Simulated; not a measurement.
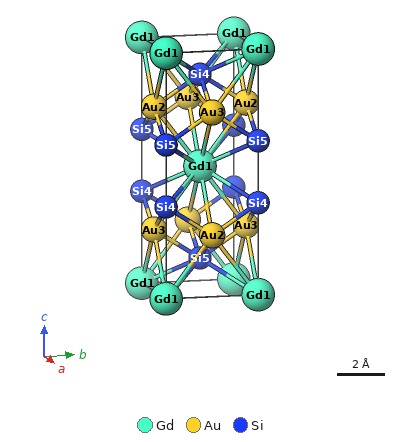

The structure as given in the input (ball-and-stick view of the cell 2 times as large as that of the calculation, set on its symmetry axes, seen slightly off an axis; atoms are numbered from 1 in the order of the input). An atom can appear more than once, as a periodic image.

**Run report: GdAu2Si2, single-point calculation**

System: GdAu2Si2 (5 atoms in the cell).
Method: DFT PBE, scalar-relativistic, plane waves, PAW, spin-polarised.

The structure was built on a prototype by a generator; it need not be a known phase. Figures and captions count atoms from 1; the log counts them from 0 in places.

**What the program printed**
```
basis.fft_grid_basis auto: the FFT boxes are laid along the combinations [[1, 0, 1], [0, 1, 1], [0, 0, 1]] of the cell's own vectors, 4.133, 4.133 and 6.150 Å long. The dense box has 30×30×45 points. Along the cell's own vectors, as sized, it would have 45×45×45, 2.25 times as many. Of the 16 symmetry operations that the crystal satisfies within crystal.symmetry.tolerance (time reversal apart; of a slab, those that keep its plane) the dense box along the cell's own vectors carries 16, and the one as laid loses 12 of those. basis.fft_grid_basis: typed keeps the cell's own vectors: state it where this run's energies or levels are differenced outside the engine with another run's, or held beside a run that keeps those vectors.
Gd: projections on atomic orbitals take those of the free atom [Kr 4d10] 4f7 5s2 5p6 5d1 6s2, of charge +0.00 (hamiltonian.pseudopotentials.projection_atoms); the dataset's partial waves leave at most 2.5e-4 of an orbital's norm unspanned inside its sphere
Engine: dft, aarch64-unknown-linux-gnu
Pseudopotentials: kind: paw
Pseudopotential: Gd, paw, valence charge 18, recommended cutoff 420 eV (normal), Gd.paw
Pseudopotential: Au, paw, valence charge 19, recommended cutoff 420 eV (normal), Au.paw
Pseudopotential: Si, paw, valence charge 4, recommended cutoff 420 eV (normal), Si.paw
Functional definition: PBE
  parameter kappa = 0.804
  parameter beta = 0.06672455060314922
  exchange = pbe_x(kappa = kappa, mu = beta*pi^2/3)
  correlation = pbe_c(beta = beta)
Crystal: 5 atoms, lattice volume = 92.413 Å³
Basis set: ecut = 420 eV, 1799 PW (Γ), FFT grids on a1+a3, a2+a3, a3, exchange–correlation on 60×60×90 points (8 copies of the dense FFT grid, shifted against one another)
Bands: 43, of which v1, the nominal top of the filled ones, is band 32 counted from 1 (31 counted from 0)
Symmetry: 16 space group operations
Space group: I4/mmm (ITA 139), of the structure as read, at distance tolerance 4.5e-5 Å
Magnetic group: BNS 139.531 (UNI 1191), of the structure as read, at distance tolerance 4.5e-5 Å
k-points: 30 of 216
Non-local potential: Gd, projectors of the file, l = 0: 3, l = 1: 2, l = 2: 2, l = 3: 3
Non-local potential: Au, projectors of the file, l = 0: 3, l = 1: 2, l = 2: 2, l = 3: 1
Non-local potential: Si, projectors of the file, l = 0: 2, l = 1: 2, l = 2: 2
PAW form: soft (Blöchl's): semilocal exchange-correlation on the pseudo side does not see the compensation charge
PAW one-centre angular grid: Gd, 590 points (default); XC on 64 Gauss nodes
PAW one-centre angular grid: Au, 590 points (default); XC on 64 Gauss nodes
PAW one-centre angular grid: Si, 110 points (default); XC on 64 Gauss nodes
Initial density: superposition of atomic densities (chi_scale 0.1, normalization cell, long waves kept (reshape's long-wave potential 0.01 eV rms))
Starting moments: Σ|m| = 7 μB on 1 of 5 sites
Initial wavefunctions: pseudopotential atomic-orbital guess
Functional: x = pbe(κ = 0.804, μ = 0.2195149727645171), c = pbe(β = 0.06672455060314922)
SCF iter   1: F=—  HF=-36973.386620 eV  |F-HF|=—  |Δ(HF+E_count)|=         —  Δρ=5.44e-1 (↑2.62e-1 ↓5.44e-1)  dr2=1.09e3  dr2_m=2.47e1  M=1.693 μB ∫|m|=1.923 μB  β_m=0.02  ethr=3.10e-3  ⟨swp⟩=6.0  Hψ=9494  notcnv=0
Mixer restart at iter 1: flushing history
preconditioner: auto → Kerker (q_TF=auto, 2.566 Å⁻¹)  [metal: Δε(μ)=0.012 eV  Ē_g=8.795 eV  σ=0.100 eV  W_gap=0.07  n_scr=32 (ndim 8)  ℏωp=25.3 eV  f_vac=0.000  D(μ)=5.57/eV (n_scr^D=60)]
spin=Collinear: Kerker preconditioning applied to the charge; magnetization (m = ρ↑ − ρ↓) channel mixes plain (no charge-response kernel on spin).
SCF iter   2: F=—  HF=-36954.202277 eV  |F-HF|=—  |Δ(HF+E_count)|=    1.92e1  Δρ=5.18e-1 (↑2.41e-1 ↓5.18e-1)  dr2=9.39e2  dr2_m=2.39e1  M=1.228 μB ∫|m|=1.467 μB  β_m=0.02  ethr=3.10e-3  ⟨swp⟩=2.6  Hψ=5013  notcnv=0  defer=188
Mixer restart at iter 2: flushing history
SCF iter   3: F=—  HF=-36937.759049 eV  |F-HF|=—  |Δ(HF+E_count)|=    1.64e1  Δρ=4.91e-1 (↑2.22e-1 ↓4.91e-1)  dr2=8.13e2  dr2_m=2.25e1  M=1.005 μB ∫|m|=1.220 μB  β_m=0.03  ethr=3.10e-3  ⟨swp⟩=2.9  Hψ=4803  notcnv=0  defer=185
Mixer restart at iter 3: flushing history
SCF iter   4: F=—  HF=-36923.843383 eV  |F-HF|=—  |Δ(HF+E_count)|=    1.39e1  Δρ=4.23e-1 (↑2.00e-1 ↓4.23e-1)  dr2=6.31e2  dr2_m=1.60e1  M=1.338 μB ∫|m|=1.490 μB  β_m=0.03  ethr=3.10e-3  ⟨swp⟩=2.7  Hψ=4609  notcnv=0  defer=204
Mixer restart at iter 4: flushing history
SCF iter   5: F=—  HF=-36916.334004 eV  |F-HF|=—  |Δ(HF+E_count)|=    7.51e0  Δρ=1.60e-1 (↑1.60e-1 ↓1.22e-1)  dr2=1.45e2  dr2_m=5.45e0  M=5.305 μB ∫|m|=5.690 μB  β_m=0.14  ethr=3.10e-3  ⟨swp⟩=2.9  Hψ=4255  notcnv=0  defer=194
Mixer restart at iter 5: flushing history
SCF iter   6: F=—  HF=-36910.645778 eV  |F-HF|=—  |Δ(HF+E_count)|=    5.69e0  Δρ=2.01e-1 (↑1.12e-1 ↓2.01e-1)  dr2=3.31e1  dr2_m=1.83e1  M=7.300 μB ∫|m|=7.576 μB  β_m=0.24  ethr=3.10e-3  ⟨swp⟩=3.5  Hψ=5007  notcnv=0  defer=148
Mixer restart at iter 6: flushing history
SCF iter   7: F=—  HF=-36908.196398 eV  |F-HF|=—  |Δ(HF+E_count)|=    2.45e0  Δρ=1.55e-1 (↑9.23e-2 ↓1.55e-1)  dr2=2.71e1  dr2_m=1.10e1  M=7.112 μB ∫|m|=7.414 μB  β_m=0.46  ethr=3.10e-3  ⟨swp⟩=2.8  Hψ=4546  notcnv=0  defer=209
Mixer restart at iter 7: flushing history
SCF iter   8: F=—  HF=-36905.177260 eV  |F-HF|=—  |Δ(HF+E_count)|=    3.02e0  Δρ=6.04e-2 (↑6.04e-2 ↓5.59e-2)  dr2=2.69e1  dr2_m=1.35e0  M=6.280 μB ∫|m|=6.546 μB  β_m=1.00  ethr=3.10e-3  ⟨swp⟩=3.1  Hψ=4552  notcnv=0  defer=209
SCF iter   9: F=—  HF=-36903.587971 eV  |F-HF|=—  |Δ(HF+E_count)|=    1.59e0  Δρ=6.27e-2 (↑3.10e-2 ↓6.27e-2)  dr2=7.78e0  dr2_m=1.30e0  M=6.860 μB ∫|m|=7.089 μB  β_m=0.78  ethr=3.10e-3  ⟨swp⟩=3.4  Hψ=5006  notcnv=0  defer=116
Mixer restart at iter 9: flushing history
SCF iter  10: F=—  HF=-36903.131400 eV  |F-HF|=—  |Δ(HF+E_count)|=   4.57e-1  Δρ=2.41e-2 (↑1.84e-2 ↓2.41e-2)  dr2=7.27e0  dr2_m=4.02e-2  M=6.417 μB ∫|m|=6.612 μB  β_m=0.30  ethr=3.10e-3  ⟨swp⟩=2.6  Hψ=4155  notcnv=0  defer=115
SCF iter  11: F=—  HF=-36904.027525 eV  |F-HF|=—  |Δ(HF+E_count)|=   8.96e-1  Δρ=4.35e-2 (↑1.51e-2 ↓4.35e-2)  dr2=3.20e0  dr2_m=3.50e-1  M=7.036 μB ∫|m|=7.209 μB  β_m=1.00  ethr=3.10e-3  ⟨swp⟩=2.8  Hψ=3446  notcnv=0  defer=111
SCF iter  12: F=—  HF=-36904.012552 eV  |F-HF|=—  |Δ(HF+E_count)|=   1.50e-2  Δρ=2.12e-2 (↑1.40e-2 ↓2.12e-2)  dr2=1.13e0  dr2_m=1.42e-2  M=7.057 μB ∫|m|=7.219 μB  β_m=1.00  ethr=3.10e-3  ⟨swp⟩=3.2  Hψ=4418  notcnv=0  defer=149
SCF iter  13: F=—  HF=-36904.354754 eV  |F-HF|=—  |Δ(HF+E_count)|=   3.42e-1  Δρ=1.18e-2 (↑1.03e-2 ↓1.18e-2)  dr2=6.77e-1  dr2_m=6.52e-4  M=7.039 μB ∫|m|=7.213 μB  β_m=0.30  ethr=1.77e-3  ⟨swp⟩=2.5  Hψ=4131  notcnv=0  defer=195
Mixer restart at iter 13: flushing history
spin-set hold released at iteration 13 (site moments contracting): the magnetisation degrees of freedom join the quasi-Newton model from the next iteration; the mixer history was flushed
SCF iter  14: F=—  HF=-36904.520846 eV  |F-HF|=—  |Δ(HF+E_count)|=   1.66e-1  Δρ=5.45e-3 (↑5.45e-3 ↓4.79e-3)  dr2=1.74e-1  dr2_m=1.81e-4  M=7.029 μB ∫|m|=7.175 μB  β_m=0.63  ethr=1.06e-3  ⟨swp⟩=2.4  Hψ=4042  notcnv=0  defer=196
SCF iter  15: F=—  HF=-36904.836865 eV  |F-HF|=—  |Δ(HF+E_count)|=   3.16e-1  Δρ=7.99e-3 (↑7.44e-3 ↓7.99e-3)  dr2=2.49e-1  dr2_m=8.01e-4  M=7.050 μB ∫|m|=7.210 μB  β_m=0.50  ethr=2.72e-4  ⟨swp⟩=2.6  Hψ=4851  notcnv=0  defer=197
SCF iter  16: F=—  HF=-36904.727739 eV  |F-HF|=—  |Δ(HF+E_count)|=   1.09e-1  Δρ=2.54e-3 (↑1.03e-3 ↓2.54e-3)  dr2=3.59e-3  dr2_m=2.09e-3  M=7.021 μB ∫|m|=7.138 μB  β_m=0.75  ethr=2.72e-4  ⟨swp⟩=3.1  Hψ=4738  notcnv=0  defer=200
SCF iter  17: F=—  HF=-36904.730182 eV  |F-HF|=—  |Δ(HF+E_count)|=   2.44e-3  Δρ=9.32e-4 (↑3.33e-4 ↓9.32e-4)  dr2=8.54e-4  dr2_m=2.03e-4  M=7.021 μB ∫|m|=7.134 μB  β_m=0.88  ethr=5.61e-6  ⟨swp⟩=2.0  Hψ=4351  notcnv=0  defer=195
SCF iter  18: F=—  HF=-36904.730499 eV  |F-HF|=—  |Δ(HF+E_count)|=   3.17e-4  Δρ=3.09e-4 (↑2.13e-4 ↓3.09e-4)  dr2=3.43e-4  dr2_m=2.50e-6  M=7.018 μB ∫|m|=7.130 μB  β_m=0.90  ethr=1.33e-6  ⟨swp⟩=2.0  Hψ=3552  notcnv=0  defer=195
SCF iter  19: F=—  HF=-36904.730477 eV  |F-HF|=—  |Δ(HF+E_count)|=   2.22e-5  Δρ=3.95e-4 (↑4.86e-5 ↓3.95e-4)  dr2=1.62e-4  dr2_m=3.17e-5  M=7.022 μB ∫|m|=7.136 μB  β_m=0.95  ethr=5.36e-7  ⟨swp⟩=2.0  Hψ=3760  notcnv=0  defer=195
SCF iter  20: F=—  HF=-36904.730467 eV  |F-HF|=—  |Δ(HF+E_count)|=   9.72e-6  Δρ=4.98e-5 (↑4.98e-5 ↓4.66e-5)  dr2=7.95e-6  dr2_m=1.34e-6  M=7.021 μB ∫|m|=7.134 μB  β_m=0.94  ethr=2.53e-7  ⟨swp⟩=2.0  Hψ=3243  notcnv=0  defer=195
SCF iter  21: F=—  HF=-36904.730463 eV  |F-HF|=—  |Δ(HF+E_count)|=   4.37e-6  Δρ=1.05e-4 (↑1.65e-5 ↓1.05e-4)  dr2=1.06e-5  dr2_m=2.86e-6  M=7.020 μB ∫|m|=7.133 μB  β_m=0.94  ethr=1.24e-8  ⟨swp⟩=2.0  Hψ=3873  notcnv=0  defer=195
SCF iter  22: F=—  HF=-36904.730462 eV  |F-HF|=—  |Δ(HF+E_count)|=   8.26e-7  Δρ=5.41e-5 (↑6.73e-6 ↓5.41e-5)  dr2=3.07e-6  dr2_m=6.71e-7  M=7.020 μB ∫|m|=7.133 μB  β_m=0.97  ethr=1.24e-8  ⟨swp⟩=1.2  Hψ=2389  notcnv=0  defer=195
SCF iter  23: F=—  HF=-36904.730461 eV  |F-HF|=—  |Δ(HF+E_count)|=   3.45e-7  Δρ=1.85e-5 (↑1.30e-6 ↓1.85e-5)  dr2=3.61e-7  dr2_m=7.20e-8  M=7.020 μB ∫|m|=7.134 μB  β_m=0.77  ethr=4.80e-9  ⟨swp⟩=1.3  Hψ=2400  notcnv=0  defer=195
SCF iter  24: F=-36904.730461 eV  HF=-36904.730461 eV  |F-HF|=2.56e-9  |Δ(HF+E_count)|=   4.88e-8  Δρ=1.43e-6 (↑4.81e-7 ↓1.43e-6)  dr2=2.81e-9  dr2_m=2.55e-10  M=7.020 μB ∫|m|=7.134 μB  ethr=1.56e-10  ⟨swp⟩=11.2  Hψ=11876  notcnv=0
the search or the solves at the SCF's close seem to have found levels that the self-consistency loop had missed (the run counts 1). By its estimate they hold under 1e-12 electrons; where the run keeps them, the occupations were computed again with them
SCF 1 converged in 24 iterations: F = -36904.730461 eV  dr2 = 2.81e-9
  greatest PAW one-centre occupation: 1.000 electrons in one spin orbital (limit 2), on the Au atom at site 2 (counted from 0), in its partial waves of l = 0
```

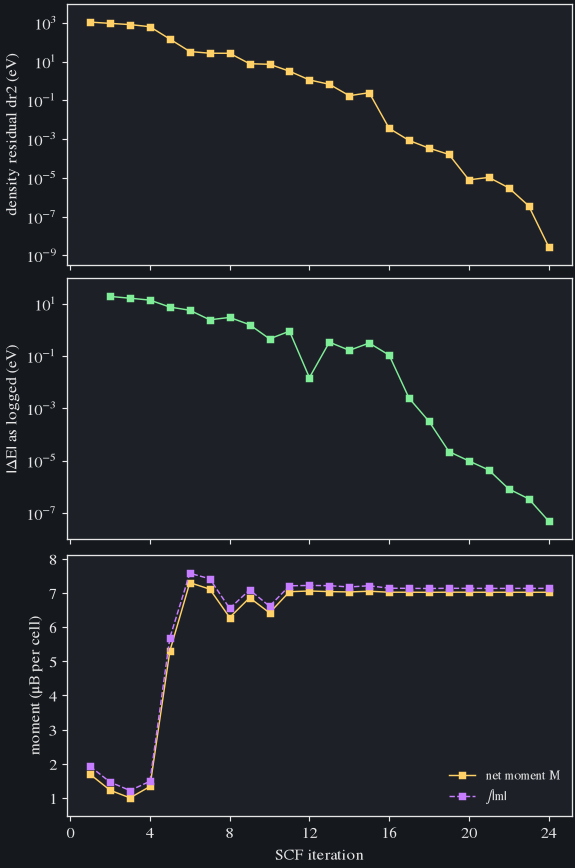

Convergence of the self-consistent field: density residual dr2, size of the energy change and magnetic moment against the SCF iteration. The residual falls almost steadily, with no more than small rises. The net moment goes from 1.7 to 7.0 μB per cell, with excursions between 1.0 and 7.3 on the way.

```
SCF converged after 24 iterations
Magnetization: 7.0204 μB (35.5102 up, 28.4898 down)
Absolute magnetization: 7.1360 μB (∫|ρ↑−ρ↓|, with the PAW one-centre terms)
Spin contamination: 0.0371 ħ² per cell (⟨S²⟩ above its minimum at these occupations)
Per-site moments (μB) at R_I (Å): [(6.960857470853673, 1.3301772179435918), (-0.0005331378483319546, 1.0163272456327668), (-0.0005331378483320181, 1.0163272456327668), (-0.013043143772856628, 1.0163272456327668), (-0.013043143772856586, 1.0163272456327668)]
Free energy (F): -36904.730461 eV
Harris-Foulkes:  -36904.730461 eV  (|F-HF|=2.56e-9)
Internal energy: -36904.725555 eV  (E = F + TS)
E sigma→0 (E₀):  -36904.728008 eV
Entropy (-TS):   -0.004907 eV (-0.981 meV/atom)
Fermi energy:    15.856809 eV
--- Per-component energies (eV) ---
  E_band       = -544.875111
  E_kinetic    = 1696.568629
  E_local      = -7129.604561  (includes V_loc(G=0)·N_el)
  E_nonlocal   = 484.483383
  E_hartree    = 3067.892185
  E_xc         = -804.291859
  E_vxc        = -903.431812  (∫ρ·V_xc dr)
  E_paw        = -26886.426931  (= ΣΔE_a)
  E_vpaw       = -828.674754  (= ΣTr[D̂ρ^β])
  E_aug_tail   = 0.002861  (compensation charges beyond the density's cutoff)
  E_ewald      = -7333.349262
  E_smearing   = -0.004907  (= −TS)
  E_closure    = -0.000000  (closes the sum)
  Σ components = -36904.730461   (vs F -36904.730461, Δ=0.00e0)
--- Forces (eV/Å), atoms counted from 1 ---
  atom   1  Gd     0.00000000     0.00000000     0.00000000
  atom   2  Au    -0.00000000    -0.00000000     0.00000000
  atom   3  Au     0.00000000     0.00000000     0.00000000
  atom   4  Si     0.00000000    -0.00000000     2.58372465
  atom   5  Si     0.00000000    -0.00000000    -2.58372465
  max |Σ_I F_I| component: 4.44e-16 eV/Å
--- Stress (GPa, compression-positive) ---
       12.055466      -0.000000      -0.000000
       -0.000000      12.055466      -0.000000
       -0.000000       0.000000      -3.171332
  P = ⅓ Tr σ = 6.9799 GPa (69.799 kbar)
--- Band table (eV; the first three rows and the last of 60) ---
  k-point 0 ↑: bands = ["-91.1226", "-91.1160", "-42.6138", "-42.6138", "-42.5578", "-42.5397", "-42.5210", "-42.5210", "-29.4146", "-6.9185", "-6.7870", "-6.7870", "3.8695", "6.2572", "8.1519", "8.4494", "8.8077", "8.8077", "10.5238", "10.5238", "10.5922", "10.6741", "11.1733", "11.1733", "11.1965", "11.2089", "11.2089", "11.2200", "11.3493", "11.3905", "11.8706", "12.6040", "13.6503", "13.6503", "14.9283", "17.2923", "17.2923", "17.3965", "18.1810", "18.2022", "19.3546", "20.0213", "20.0213"]
  k-point 1 ↑: bands = ["-91.1218", "-91.1169", "-42.6163", "-42.5887", "-42.5555", "-42.5468", "-42.5419", "-42.5189", "-29.4129", "-6.9126", "-6.8157", "-6.8104", "4.3871", "6.4566", "8.2430", "8.7092", "8.9148", "9.1418", "9.6085", "10.1626", "10.5706", "10.9924", "11.0819", "11.1018", "11.1216", "11.1912", "11.1972", "11.1976", "11.2239", "11.2950", "11.7041", "11.9575", "13.4801", "13.6512", "14.4886", "15.3330", "18.2731", "18.4264", "18.6933", "18.7689", "18.9708", "20.4782", "20.6659"]
  k-point 2 ↑: bands = ["-91.1202", "-91.1185", "-42.6214", "-42.5983", "-42.5508", "-42.5463", "-42.5381", "-42.5148", "-29.4095", "-6.9013", "-6.8643", "-6.8570", "5.5083", "6.7746", "7.8345", "8.4943", "9.2699", "9.3727", "9.8522", "10.0373", "10.1327", "10.5394", "10.8702", "11.0257", "11.1555", "11.1798", "11.1837", "11.1933", "11.2014", "11.2562", "11.5723", "11.8228", "13.0333", "13.5444", "13.7644", "14.6925", "17.5484", "18.1056", "18.7972", "19.3563", "19.4391", "19.5218", "19.5762"]
  k-point 29 ↓: bands = ["-91.1215", "-91.1148", "-42.6133", "-42.6133", "-42.5547", "-42.5366", "-42.5204", "-42.5204", "-26.3521", "-4.7274", "-4.5439", "-4.5439", "4.5239", "5.5941", "8.3374", "8.4561", "8.7585", "8.7585", "9.3894", "10.4607", "10.4607", "10.4886", "11.3916", "12.6049", "13.9313", "13.9313", "14.8007", "15.6917", "16.0790", "16.1792", "16.2680", "16.2680", "16.3393", "16.5011", "16.5011", "17.2645", "18.3362", "18.3362", "18.7628", "19.1435", "19.8354", "20.2299", "20.3748"]
--- Löwdin populations: 5 sites ---
  site symbol       q [e]    m [muB]
     0     Gd     17.8520     7.0910
     1     Au     18.3204    -0.0045
     2     Au     18.3204    -0.0045
     3     Si      4.5002    -0.0285
     4     Si      4.5002    -0.0285
  spilling = 0.007918 (of n_electrons = 64.000000)
--- Occupation matrices: 1 shell (Löwdin-built; ε = 2.00e-2, provisional) ---
  Gd0 f_4F: site group D4h (4/mmm)
  Gd0 f_4F up     Tr n = 6.9948  λ = 0.999 0.999 0.999 0.999 1.000 1.000 1.000  [7× z3 0.14 Eu(0.57)]
  Gd0 f_4F dn     Tr n = 0.1658  λ = 0.010 0.010 0.014 0.029 0.029 0.036 0.039  [7× z3 0.14 Eu(0.57)]
  Tr n, λ and their labels are of the run-group-symmetrised matrices; stabiliser: 16 of 32 elements of G0×{1,Θ} (closed), max defect 2.7e-15 at τ = 4.2e-3
```

**File populations.tsv**
```
# site	symbol	l	j	q_up	q_dn
# orbitals = lowdin
# n_electrons = 64.000000
# spilling = 0.007918
# projection_atom_Gd: [Kr 4d10] 4f7 5s2 5p6 5d1 6s2
0	Gd	0_5S	-	0.989299	0.991465
0	Gd	0_6S	-	0.224811	0.210340
0	Gd	1_5P	-	2.995042	2.990866
0	Gd	2_5D	-	1.267591	1.022014
0	Gd	3_4F	-	6.994768	0.165846
1	Au	0_5S	-	0.986768	0.986736
1	Au	0_6S	-	0.400608	0.406453
1	Au	1_5P	-	2.995085	2.994971
1	Au	2_5D	-	4.775501	4.774306
2	Au	0_5S	-	0.986768	0.986736
2	Au	0_6S	-	0.400608	0.406453
2	Au	1_5P	-	2.995085	2.994971
2	Au	2_5D	-	4.775501	4.774306
3	Si	0_3S	-	0.683072	0.691501
3	Si	1_3P	-	1.552753	1.572845
4	Si	0_3S	-	0.683072	0.691501
4	Si	1_3P	-	1.552753	1.572845
```

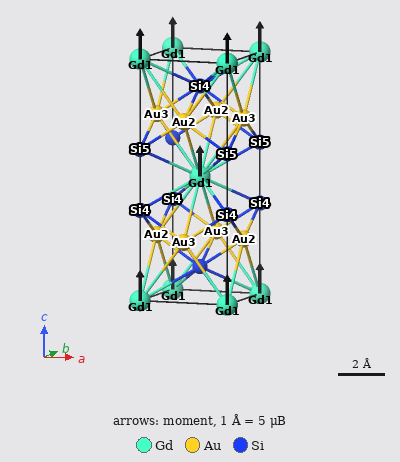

Magnetic moments of the sites as black arrows (ball-and-stick view of the cell 2 times as large as that of the calculation, set on its symmetry axes, seen slightly off an axis; atoms are numbered from 1 in the order of the input); small moments hardly show. The run is collinear, so the axis drawn is arbitrary. Site moments: Gd1 (6.96 μB). They are counted near the atoms and needn't add up to the moment of the cell.

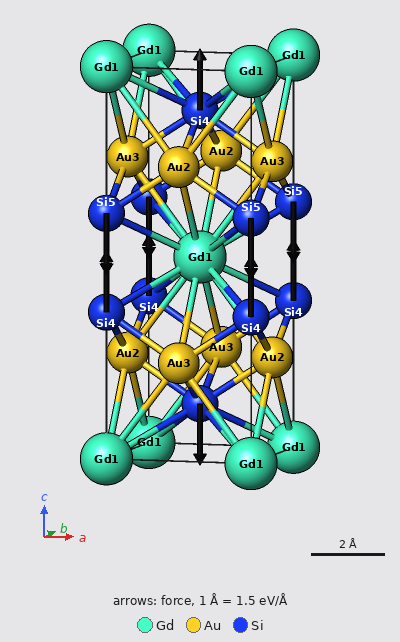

Forces on the atoms as black arrows (ball-and-stick view of the cell 2 times as large as that of the calculation, set on its symmetry axes, seen slightly off an axis; atoms are numbered from 1 in the order of the input). The largest act on Si4, Si5 (2.58 eV/Å). The geometry is not a stationary point of this energy.

This output came from the following input.

**Input file**
```yaml
crystal:
  lattice:
    - [-2.06628185, 2.06628185, 5.41120345]
    - [2.06628185, -2.06628185, 5.41120345]
    - [2.06628185, 2.06628185, -5.41120345]
  atoms:
    - { symbol: Gd, position: [0.0, 0.0, 0.0], spin: 7.0 }
    - { symbol: Au, position: [0.75, 0.25, 0.5] }
    - { symbol: Au, position: [0.25, 0.75, 0.5] }
    - { symbol: Si, position: [0.374, 0.374, 0.0] }
    - { symbol: Si, position: [0.626, 0.626, 0.0] }
basis:
  ecutwfc: 420
kpoints:
  mp_grid: { grid: [6, 6, 6] }
hamiltonian:
  xc: pbe
scf:
  occupations: { method: gaussian, width: 0.1 }
  lower_state_search: "off"
output:
  forces: true
  stress: true
  eigenvalues: true
  populations: true
  hubbard: { sites: [{ species: Gd, l: f }] }
magnetization:
  spin_polarized: true
```

Launch command:
```bash
dft run input.yaml --threads 8 --pin off --max-ram 14336MiB --backend cpu --events-out ev --progress --plain --runs-dir out
```

**Summary**

```csv
quantity,value
outcome,converged
space group (tolerance 0.01 Å),I4/mmm (139)
electrons treated,64
free energy,−36904.7305 eV
Fermi energy,15.857 eV
gap on the k-point mesh,none (metallic)
net moment of the cell,7.02 μB
integrated absolute moment,7.14 μB
pressure,6.98 GPa
largest force (length of the vector),2.584 eV/Å
hardware,"8 threads of Arm Neoverse V1, 24 GiB of memory available, shared host"
wall time,5.9 s (CPU time 42 s)
peak memory,0.63 GiB
```

**Notes**

The electronic state found may not be the lowest one. Spin–orbit coupling is left out, which matters for Au.
